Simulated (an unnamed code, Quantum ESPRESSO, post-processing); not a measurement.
# Ballistic transmission: 5 layers of CaO(001) between Mo(100) leads, part 4 of 4

Aim: the zero-bias transmission with pwcond for this junction: 5 layers of CaO(001) between Mo(100) leads.

Quantum ESPRESSO 7.5; plane-wave DFT, PBE, GBRV ultrasoft pseudopotentials; cross-check by the unnamed code with PAW datasets.

So far. Step 3 (Transmission with pwcond.x): At no point does T exceed the number of channels. Step 5 (The open system, with ikind = 2): The message: “init_orbitals (1): Too big atomic spheres”. ikind = 2 asks for a second, right-hand lead, for which no boundary (bdr) or run was given; ikind = 1 fits one lead on both sides.

## Step 6: The same in the unnamed code

As a check, the same structure is run in the unnamed code.

Level of this step: plane-wave DFT, PBE, unnamed-code PAW (unnamed code).

Input file input.yaml:

```yaml
crystal:
  lattice:
    - [3.16, 0.0, 0.0]
    - [0.0, 3.16, 0.0]
    - [0.0, 0.0, 46.2]
  atoms:
    - { symbol: Mo, position: [0.0, 0.0, 0.0] }
    - { symbol: Mo, position: [0.5, 0.5, 0.0341991342] }
    - { symbol: Mo, position: [0.0, 0.0, 0.0683982684] }
    - { symbol: Mo, position: [0.5, 0.5, 0.1025974026] }
    - { symbol: Mo, position: [0.0, 0.0, 0.1367965368] }
    - { symbol: Mo, position: [0.5, 0.5, 0.170995671] }
    - { symbol: Mo, position: [0.0, 0.0, 0.2051948052] }
    - { symbol: Mo, position: [0.5, 0.5, 0.2393939394] }
    - { symbol: Mo, position: [0.0, 0.0, 0.2735930736] }
    - { symbol: Mo, position: [0.5, 0.5, 0.3077922078] }
    - { symbol: O, position: [0.5, 0.5, 0.3575757576] }
    - { symbol: Ca, position: [0.0, 0.0, 0.3575757576] }
    - { symbol: O, position: [0.0, 0.0, 0.4116883117] }
    - { symbol: Ca, position: [0.5, 0.5, 0.4116883117] }
    - { symbol: O, position: [0.5, 0.5, 0.4658008658] }
    - { symbol: Ca, position: [0.0, 0.0, 0.4658008658] }
    - { symbol: O, position: [0.0, 0.0, 0.5199134199] }
    - { symbol: Ca, position: [0.5, 0.5, 0.5199134199] }
    - { symbol: O, position: [0.5, 0.5, 0.574025974] }
    - { symbol: Ca, position: [0.0, 0.0, 0.574025974] }
    - { symbol: Mo, position: [0.5, 0.5, 0.6238095238] }
    - { symbol: Mo, position: [0.0, 0.0, 0.658008658] }
    - { symbol: Mo, position: [0.5, 0.5, 0.6922077922] }
    - { symbol: Mo, position: [0.0, 0.0, 0.7264069264] }
    - { symbol: Mo, position: [0.5, 0.5, 0.7606060606] }
    - { symbol: Mo, position: [0.0, 0.0, 0.7948051948] }
    - { symbol: Mo, position: [0.5, 0.5, 0.829004329] }
    - { symbol: Mo, position: [0.0, 0.0, 0.8632034632] }
    - { symbol: Mo, position: [0.5, 0.5, 0.8974025974] }
    - { symbol: Mo, position: [0.0, 0.0, 0.9316017316] }
    - { symbol: Mo, position: [0.5, 0.5, 0.9658008658] }
kpoints:
  mp_grid: { grid: [8, 8, 1] }
hamiltonian:
  xc: pbe
scf:
  occupations: { method: fermi_dirac, width: 0.1 }
  convergence: { dr2_threshold: 1.0e-08 }
output:
  transmission: { leads: [[0, 2]], e_range: [-0.4, 0.4], de: 0.4, kmesh: [10, 10] }
  write_potential: true
  write_density: true
  volumetric_format: npy
  elf: true
```

Started as:

```console
$ dft run input.yaml --threads 4 --pin off --max-ram 8192MiB --backend cpu --events-out ev --progress --plain --runs-dir out
```

Numbers of over 12 decimals in the logs are rounded to 6 here.

The program printed:

```text
Engine: dft, aarch64-unknown-linux-gnu
Pseudopotentials: kind: paw
Pseudopotential: Mo, paw, valence charge 14, recommended cutoff 420 eV (normal), Mo.paw
Pseudopotential: O, paw, valence charge 6, recommended cutoff 420 eV (normal), O.paw
Pseudopotential: Ca, paw, valence charge 10, recommended cutoff 420 eV (normal), Ca.paw
Functional definition: PBE
  parameter kappa = 0.804
  parameter beta = 0.066725
  exchange = pbe_x(kappa = kappa, mu = beta*pi^2/3)
  correlation = pbe_c(beta = beta)
Crystal: 31 atoms, lattice volume = 461.335 Å³
Basis set: ecut = 420 eV, 9083 PW (Γ)
Bands: 225, of which v1, the nominal top of the filled ones, is band 187 counted from 1 (186 counted from 0)
Symmetry: 16 space group operations
Space group: P4/mmm (ITA 123), of the structure as read, at distance tolerance 7.7e-5 Å
k-points: 15 of 64
Non-local potential: Mo, projectors of the file, l = 0: 3, l = 1: 2, l = 2: 2, l = 3: 1
Non-local potential: O, projectors of the file, l = 0: 2, l = 1: 2, l = 2: 1
Non-local potential: Ca, projectors of the file, l = 0: 3, l = 1: 2, l = 2: 2
PAW form: soft (Blöchl's): semilocal exchange-correlation on the pseudo side does not see the compensation charge
PAW one-centre angular grid: Mo, 590 points (default); XC on 64 Gauss nodes
PAW one-centre angular grid: O, 110 points (default); XC on 64 Gauss nodes
PAW one-centre angular grid: Ca, 110 points (default); XC on 64 Gauss nodes
Initial density: superposition of atomic densities (neutral atoms: chi_scale 0, normalization atom), corrected by the library's trained network
Initial wavefunctions: pseudopotential atomic-orbital guess
Functional: x = pbe(κ = 0.804, μ = 0.219515), c = pbe(β = 0.066725)
SCF iter   1: F=—  HF=-116011.355998 eV  |F-HF|=—  |Δ(HF+E_count)|=         —  Δρ=1.49e-2  dr2=7.95e1  ethr=1.77e-3  ⟨swp⟩=7.3  Hψ=12860  notcnv=0
preconditioner: auto → Kerker (q_TF=auto, 2.635 Å⁻¹)  [metal: Δε(μ)=0.017 eV  Ē_g=8.241 eV  σ=0.100 eV  W_gap=0.04  n_scr=138 (ndim 8)  ℏωp=24.2 eV  f_vac=0.000  D(μ)=14.54/eV (n_scr^D=110)]
SCF iter   2: F=—  HF=-116011.091746 eV  |F-HF|=—  |Δ(HF+E_count)|=   2.64e-1  Δρ=7.09e-3  dr2=2.66e1  ethr=1.77e-3  ⟨swp⟩=1.0  Hψ=3885  notcnv=0
SCF iter   3: F=—  HF=-116010.989924 eV  |F-HF|=—  |Δ(HF+E_count)|=   1.02e-1  Δρ=1.80e-3  dr2=1.91e-1  ethr=1.77e-3  ⟨swp⟩=1.0  Hψ=3375  notcnv=0
SCF iter   4: F=—  HF=-116010.983754 eV  |F-HF|=—  |Δ(HF+E_count)|=   6.17e-3  Δρ=1.02e-3  dr2=5.24e-1  ethr=5.09e-5  ⟨swp⟩=1.1  Hψ=3818  notcnv=0
SCF iter   5: F=—  HF=-116010.980055 eV  |F-HF|=—  |Δ(HF+E_count)|=   3.70e-3  Δρ=6.80e-4  dr2=1.14e-1  ethr=5.09e-5  ⟨swp⟩=1.3  Hψ=3458  notcnv=0
SCF iter   6: F=—  HF=-116010.977542 eV  |F-HF|=—  |Δ(HF+E_count)|=   2.51e-3  Δρ=4.95e-4  dr2=4.19e-2  ethr=3.06e-5  ⟨swp⟩=1.3  Hψ=3382  notcnv=0
SCF iter   7: F=—  HF=-116010.975946 eV  |F-HF|=—  |Δ(HF+E_count)|=   1.60e-3  Δρ=3.07e-4  dr2=6.07e-2  ethr=1.12e-5  ⟨swp⟩=1.2  Hψ=3383  notcnv=0
SCF iter   8: F=—  HF=-116010.975023 eV  |F-HF|=—  |Δ(HF+E_count)|=   9.23e-4  Δρ=3.28e-4  dr2=5.35e-2  ethr=1.12e-5  ⟨swp⟩=1.0  Hψ=3477  notcnv=0
SCF iter   9: F=—  HF=-116010.973467 eV  |F-HF|=—  |Δ(HF+E_count)|=   1.56e-3  Δρ=3.85e-4  dr2=7.05e-3  ethr=1.12e-5  ⟨swp⟩=1.1  Hψ=3721  notcnv=0
SCF iter  10: F=—  HF=-116010.972768 eV  |F-HF|=—  |Δ(HF+E_count)|=   6.99e-4  Δρ=1.79e-4  dr2=1.11e-3  ethr=1.89e-6  ⟨swp⟩=2.0  Hψ=4392  notcnv=0
SCF iter  11: F=—  HF=-116010.972594 eV  |F-HF|=—  |Δ(HF+E_count)|=   1.74e-4  Δρ=9.50e-5  dr2=3.50e-4  ethr=2.97e-7  ⟨swp⟩=2.0  Hψ=4492  notcnv=0
SCF iter  12: F=—  HF=-116010.972517 eV  |F-HF|=—  |Δ(HF+E_count)|=   7.74e-5  Δρ=5.93e-5  dr2=1.08e-4  ethr=9.37e-8  ⟨swp⟩=2.0  Hψ=4675  notcnv=0
SCF iter  13: F=—  HF=-116010.972491 eV  |F-HF|=—  |Δ(HF+E_count)|=   2.59e-5  Δρ=5.86e-5  dr2=3.61e-5  ethr=2.88e-8  ⟨swp⟩=2.0  Hψ=4245  notcnv=0
SCF iter  14: F=—  HF=-116010.972473 eV  |F-HF|=—  |Δ(HF+E_count)|=   1.82e-5  Δρ=1.94e-5  dr2=6.91e-6  ethr=9.64e-9  ⟨swp⟩=2.0  Hψ=4022  notcnv=0
SCF iter  15: F=—  HF=-116010.973021 eV  |F-HF|=—  |Δ(HF+E_count)|=   5.48e-4  Δρ=6.28e-6  dr2=7.40e-7  ethr=1.85e-9  ⟨swp⟩=2.0  Hψ=4256  notcnv=0
SCF iter  16: F=—  HF=-116010.973021 eV  |F-HF|=—  |Δ(HF+E_count)|=   6.07e-8  Δρ=5.66e-6  dr2=2.87e-7  ethr=1.98e-10  ⟨swp⟩=2.0  Hψ=4802  notcnv=0
SCF iter  17: F=—  HF=-116010.973021 eV  |F-HF|=—  |Δ(HF+E_count)|=   3.80e-8  Δρ=1.63e-6  dr2=2.03e-8  ethr=7.69e-11  ⟨swp⟩=2.0  Hψ=4719  notcnv=0
SCF iter  18: F=-116010.973021 eV  HF=-116010.973021 eV  |F-HF|=7.57e-10  |Δ(HF+E_count)|=   2.62e-9  Δρ=3.50e-7  dr2=1.43e-9  ethr=2.67e-12  ⟨swp⟩=3.6  Hψ=6798  notcnv=0
SCF 1 converged in 18 iterations: F = -116010.973021 eV  dr2 = 1.43e-9
  greatest PAW one-centre occupation: 0.998 electrons in one spin orbital (limit 2), on the Mo atom at site 21 (counted from 0), in its partial waves of l = 0
transmission: 185 of 1848 steps passed
transmission: 370 of 1848 steps passed
[...]
transmission: 1848 of 1848 steps passed
SCF converged after 18 iterations
Free energy (F): -116010.973021 eV
Harris-Foulkes:  -116010.973021 eV  (|F-HF|=7.57e-10)
Internal energy: -116010.399666 eV  (E = F + TS)
E sigma→0 (E₀):  -116010.686343 eV
Entropy (-TS):   -0.573355 eV (-18.495 meV/atom)
Fermi energy:    18.094568 eV
--- Per-component energies (eV) ---
  E_band       = -1893.050376
  E_kinetic    = 11554.767360
  E_local      = -62387.856535  (includes V_loc(G=0)·N_el)
  E_nonlocal   = 3557.025918
  E_hartree    = 27531.176583
  E_xc         = -4922.432503
  E_vxc        = -6154.860873  (∫ρ·V_xc dr)
  E_paw        = -72309.600564  (= ΣΔE_a)
  E_vpaw       = -3524.494518  (= ΣTr[D̂ρ^β])
  E_aug_tail   = 0.013182  (compensation charges beyond the density's cutoff)
  E_ewald      = -19033.493107
  E_smearing   = -0.573355  (= −TS)
  E_closure    = 0.000000  (closes the sum)
  Σ components = -116010.973021   (vs F -116010.973021, Δ=0.00e0)
--- Band table (eV; the first three rows and the last of 15) ---
  k-point 0: bands = [... 183 lower, 17.4603, 17.5494, 17.5588, 17.6986, 17.6986, 17.8121, 17.9876, 17.9876, ... 34 higher]
  k-point 1: bands = [... 183 lower, 17.7630, 17.8014, 17.9694, 17.9755, 18.0736, 18.0798, 18.1038, 18.1379, ... 34 higher]
  k-point 2: bands = [... 183 lower, 17.6124, 17.6679, 18.0179, 18.0496, 18.2797, 18.3392, 18.3398, 18.4334, ... 34 higher]
  k-point 14: bands = [... 183 lower, 19.2366, 19.2366, 19.2893, 19.2893, 19.6840, 19.6840, 19.7786, 19.7839, ... 34 higher]
--- Transmission ---
  basis      : 89 plane waves across, 88 finite elements along
  points     : 21, standing for a mesh of 10 x 10
  energies   : 3 from -0.400000 to 0.400000 eV about the Fermi level, 0.400000 eV apart; the leads are filled to 0.000000 eV, and channels, transmission and decay are at 0.000000 eV
  crystal 0  : Mo2, at the sites [0, 2], period 3.1600 Å, over 33.18 Å; its Hamiltonian steps by up to 3.4 meV
    offset         : up to 0.0000 Å between an atom of the period and one for which it stands
    channels       : 1.620000e0 a spin
    conductance    : none, the energies end too early or step too widely for 300 K: set another output.transmission.e_range or a lower de, or, where they end at an eighth of basis.ecutwfc, a higher one
    slowest decay  : 0.0645 /Å at (0.5000, 0.2000)
  junction   : crystal 0 to crystal 0, -1.49 to 41.55 Å
    transmission   : 1.211557e-4 a spin
    conductance    : none, the energies end too early or step too widely for 300 K: set another output.transmission.e_range or a lower de, or, where they end at an eighth of basis.ecutwfc, a higher one
```

The job ended after 70 s (4 threads of Arm Neoverse V2, shared host; peak memory 2.7 GiB).

Read from the output:

* free energy: -116010.9730 eV
* energy at zero smearing: -116010.6863 eV
* smearing term TS: 0.5734 eV
* Fermi energy: 18.09 eV
* symmetry operations: 16
* transmission at the Fermi level, one spin: 1.21e-4
* step of the lead's Hamiltonian over a period: 3.4 meV

Per spin; mean over the k mesh across the current. The transmission, zone mean by energy, zero at the Fermi level:

| energy (eV) | transmission, zone mean |
| --- | --- |
| -0.400 | 4.4e-5 |
| 0.000 | 1.2e-4 |
| 0.400 | 3.9e-4 |

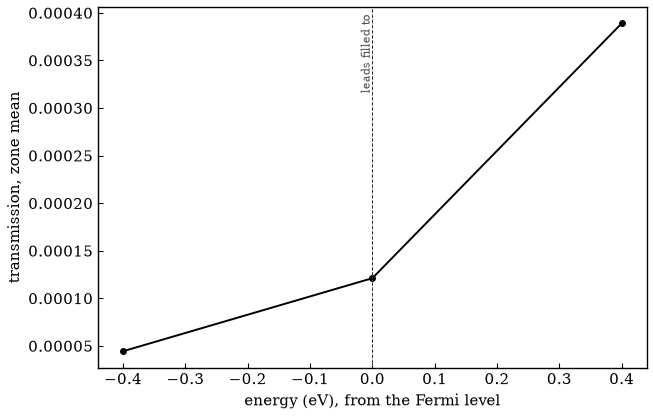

Transmission, zone mean, plotted against energy.

Per spin; mean over the k mesh across the current. The open channels, zone mean by energy, zero at the Fermi level:

| energy (eV) | open channels, zone mean |
| --- | --- |
| -0.400 | 1.46 |
| 0.000 | 1.62 |
| 0.400 | 2.02 |

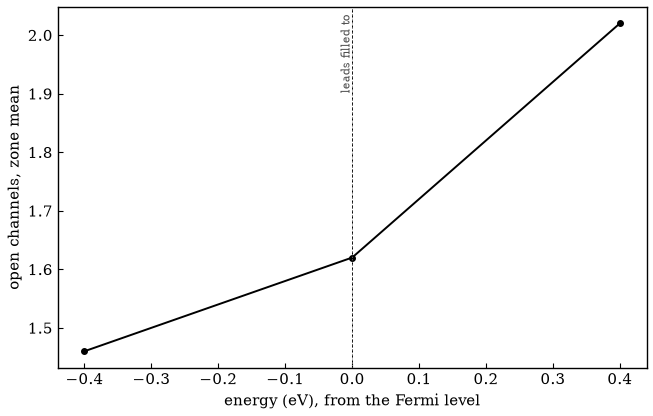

Open channels, zone mean against energy.

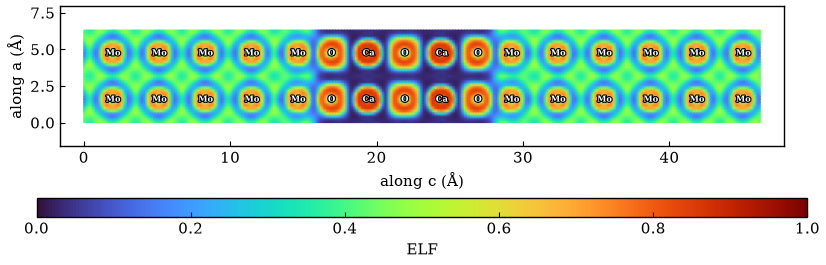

ELF in the ca plane at fractional y = 0.500, with atoms of Mo and O and Ca within 0.2 Å of it. It is the smooth field of the valence electrons, not physical close to the nuclei.

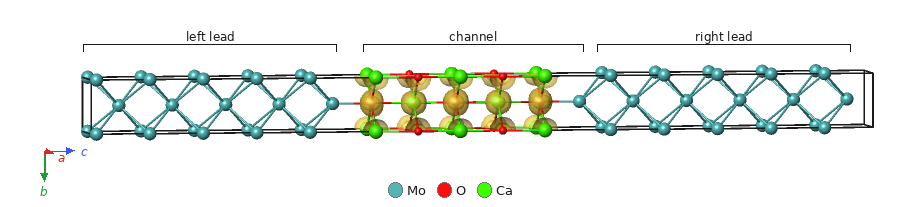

Surface of ELF = 0.79.

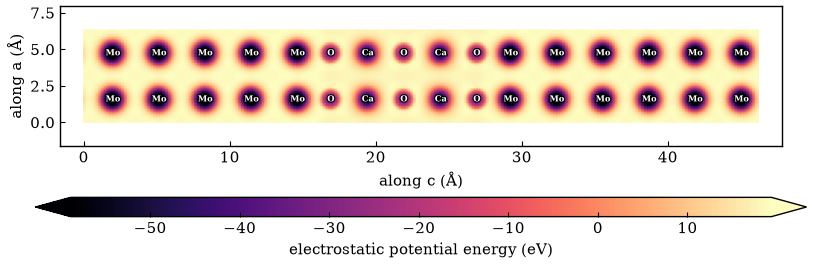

Electrostatic potential energy in the ca plane at fractional y = 0.500, with atoms of Mo and O and Ca within 0.2 Å of it. With pseudopotentials it is smooth inside the atoms' cores, unlike the true potential.

The unnamed code finds T = 1.2e-4 against pwcond's 1.3e-4.

## Step 7: All levels side by side

All levels:

| step | T at the Fermi level (per spin) | conductance (G0) | r.m.s. T(E) from the first | CPU time of the step (s) | peak memory (GiB) |
| --- | --- | --- | --- | --- | --- |
| unnamed code | 1.21e-4 | - | 0 | 261.3 | 2.698 |
| pwcond | 1.33e-4 | 1.33e-4 | 2.54e-5 | - | - |
| pwcond, changed setting | 1.33e-4 | 1.33e-4 | 2.42e-5 | - | - |

Per spin; mean over the k mesh across the current. The transmission, zone mean by energy, zero at the Fermi level:

| energy (eV) | unnamed code | pwcond | pwcond, changed setting |
| --- | --- | --- | --- |
| -0.400 | 4.4e-5 | 4.8e-5 | 4.9e-5 |
| 0.000 | 1.2e-4 | 1.3e-4 | 1.3e-4 |
| 0.400 | 3.9e-4 | 4.3e-4 | 4.3e-4 |

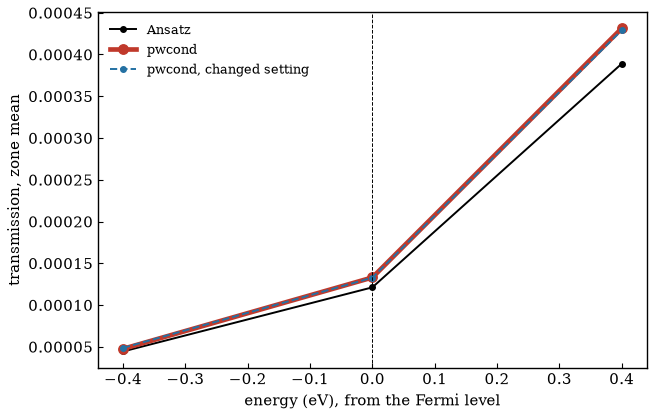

Transmission, zone mean against energy.

## Step 8: The arithmetic

The Landauer sum over the mesh, Σ w T = 0.0400 × 0.00162 + 0.0100 × 0.00592 + 0.0400 × 9.46e-05 + … = 1.33e-4.

G = 0.000133 × 77.48 µS = 0.0103 µS a cell. Times the area of 9.986 Å², the resistance-area product is A/G = 9693 fΩ m², the leads' contact resistance included.

## Step 9: What came out

| Item | Value |
| --- | --- |
| conductance from T at the Fermi level, a cell (G₀ = 2e²/h) | 1.3e-4 G₀ |
| conductance per area | 0.103 S/μm² |
| lead channels per spin | 1.62 |
| the same conductance by the unnamed code | 1.2e-4 G₀ |

In words: The junction conducts 1.3e-4 G₀ a cell at the Fermi level (PBE, GBRV ultrasoft). At the Fermi level the junction passes 0.0082 % of what the leads offer, the tunnelling regime. At the Fermi level pwcond and the unnamed code differ by 9.7 %. Points with over 2.5 times the mean carry 93 % of T, so the mean leans on few points, and the mesh was not tested. Over -0.4 to 0.4 eV, T lies between 4.8e-5 and 4.3e-4 per spin. The geometry is as built, not relaxed, and the leads are short. A semilocal barrier gap is too small, so real barriers mostly pass less. The runs have no spin polarisation, although Mo can carry a moment.

[Logs are printed without paths, hosts, clocks, repeated set-up lines and the standing remarks that a program may print on its own settings, such as how far it seeks lower states.]

[Hosts, paths, dates, database ids (printed as entryN), source tags and the programs' standing remarks are cut or masked in the printed files.]

[Maps of the electrostatic potential energy from the unnamed code leave out the sawtooth potential of an applied field or a dipole correction, so their vacuum need not be flat; planar profiles and work functions include it.]
